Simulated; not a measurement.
# r2SCAN/6-31G(d) (spherical functions) run of MnClO3 (MnO3Cl)

What is the energy change on altering one bond length of MnClO3 (MnO3Cl) at r2SCAN/6-31G* (spherical functions)? 

The results are computed with an electronic-structure code.

10 further runs of the same task are left out: 9 that didn't finish, 1 set aside as unsound or not needed. Runs told in other sessions of the task aren't counted.

### 1 The system as given

MnClO3 has 5 atoms, charge 0, and is taken as a singlet. As SMILES, `[O]=[Mn](=[O])(=[O])[Cl]`. Geometry: relaxed at PBE0-D4/def2-TZVP.

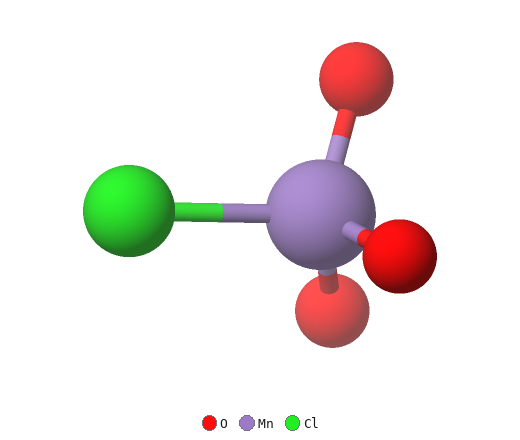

The structure, seen from a chosen angle (oxygen red, manganese light purple, chlorine green).

### 2 The energy at r2SCAN/6-31G(d) (spherical functions)

molecule.yaml

```yaml
basis:
  gaussian:
    orbitals: 6-31G_st_-spherical.json
crystal:
  periodic: [false, false, false]
  atoms:
    - {symbol: O, position_ang: [-0.552170, -0.393040, 1.439090]}
    - {symbol: Mn, position_ang: [-0.001390, -0.140740, 0.020900]}
    - {symbol: O, position_ang: [1.449920, -0.643810, -0.116550]}
    - {symbol: O, position_ang: [-0.915550, -0.759800, -1.055840]}
    - {symbol: Cl, position_ang: [0.019200, 1.937370, -0.287600]}
hamiltonian:
  xc: r2scan
output:
  orbitals: {seedname: orbitals}
accuracy: high
```

The basis set 6-31G* is read from a file made from the Basis Set Exchange's data (not shown).

Launch:

```sh
$ dft run molecule.yaml --threads 1 --pin off --max-ram 3480MiB --events-out events.jsonl --progress --plain --runs-dir runs
```

Standard output:

```text
Warning: RAYON_NUM_THREADS=1 ignored (pool sized by the plan → 1); use --threads N
Functional definition: r2SCAN
  name "r2SCAN"
  parameter k0 = 0.174
  parameter k1 = 0.065
  parameter a1 = 4.9479
  exchange = r2scan_x(k0 = k0, k1 = k1, a1 = a1)
  correlation = r2scan_c
2035 factors; integrals over basis functions are off by at most 3.9e-9 eV
mean field evaluation 1: about -49933.6853 eV, gradient 1.7e2 eV
mean field evaluation 2: about -49425.0147 eV, gradient 5.1e2 eV
mean field evaluation 4: about -49916.9223 eV, gradient 2.2e2 eV
mean field evaluation 8: about -49976.5526 eV, gradient 9.8e-3 eV
mean field -49976.55257408 eV, -1836.6044317733 hartree, gradient 2.1e-8 eV, S^2 0.000000; 0 other end points of the search recorded, 0 dependent functions left out
reference -49976.55257566 eV, -1836.6044318313 hartree; 33, 33 occupied and 61, 61 virtual orbitals, 2035 factors
Total energy: -49976.55257566 eV, -1836.6044318313 hartree
```

It took 25 s on 1 thread of Arm Neoverse V2, shared host; peak memory 0.33 GiB.

### 3 The distorted shape

molecule.yaml, as its differences from that of step 2:

```diff
@@ -6,3 +6,3 @@
   atoms:
-    - {symbol: O, position_ang: [-0.552170, -0.393040, 1.439090]}
+    - {symbol: O, position_ang: [-0.717398, -0.468727, 1.864532]}
     - {symbol: Mn, position_ang: [-0.001390, -0.140740, 0.020900]}
@@ -11,2 +11,3 @@
     - {symbol: Cl, position_ang: [0.019200, 1.937370, -0.287600]}
+accuracy: high
 hamiltonian:
@@ -15,2 +16 @@
   orbitals: {seedname: orbitals}
-accuracy: high
```

The basis set 6-31G* is read from a file made from the Basis Set Exchange's data (not shown).

Launch:

```sh
$ dft run molecule.yaml --threads 1 --pin off --max-ram 3480MiB --events-out events.jsonl --progress --plain --runs-dir runs
```

Standard output (excerpt; [...] marks lines left out):

```text
Warning: RAYON_NUM_THREADS=1 ignored (pool sized by the plan → 1); use --threads N
[... 7 set-up lines as earlier in the session ...]
2008 factors; integrals over basis functions are off by at most 4.0e-9 eV
mean field evaluation 1: about -49913.9817 eV, gradient 1.9e2 eV
mean field evaluation 2: about -49295.1108 eV, gradient 5.2e2 eV
mean field evaluation 4: about -49638.1999 eV, gradient 3.6e2 eV
mean field evaluation 8: about -49974.1114 eV, gradient 1.6e0 eV
mean field evaluation 16: about -49974.1486 eV, gradient 2.0e-7 eV
mean field evaluation 32: about -49970.7971 eV, gradient 2.2e1 eV
mean field -49974.14861474 eV, -1836.5160878970 hartree, gradient 1.6e-8 eV, S^2 0.000000; 3 other end points of the search recorded, 0 dependent functions left out
reference -49974.14861628 eV, -1836.5160879538 hartree; 33, 33 occupied and 61, 61 virtual orbitals, 2008 factors
Total energy: -49974.14861628 eV, -1836.5160879538 hartree
```

Wall time 31 s (1 thread of Arm Neoverse V2, shared host); peak memory 0.33 GiB.

### 4 Summary of results

Level: r2SCAN/6-31G* (spherical functions).

| quantity | value |
| --- | --- |
| first shape: total energy | -1836.60443 Eh |
| first shape: HOMO energy | -8.87 eV |
| first shape: LUMO energy | -6.24 eV |
| first shape: HOMO–LUMO gap | 2.63 eV |
| distorted shape: total energy | -1836.51609 Eh |
| distorted shape: HOMO energy | -7.86 eV |
| distorted shape: LUMO energy | -6.94 eV |
| distorted shape: HOMO–LUMO gap | 0.92 eV |
| energy change with the O1–Mn2 bond stretched from 1.542 to 2.005 Å | 2.404 eV |

In words: With the O1–Mn2 bond stretched from 1.542 to 2.005 Å the energy rises by 2.40 eV (55 kcal/mol). The first shape isn't relaxed at this level, so the change isn't measured from a minimum.
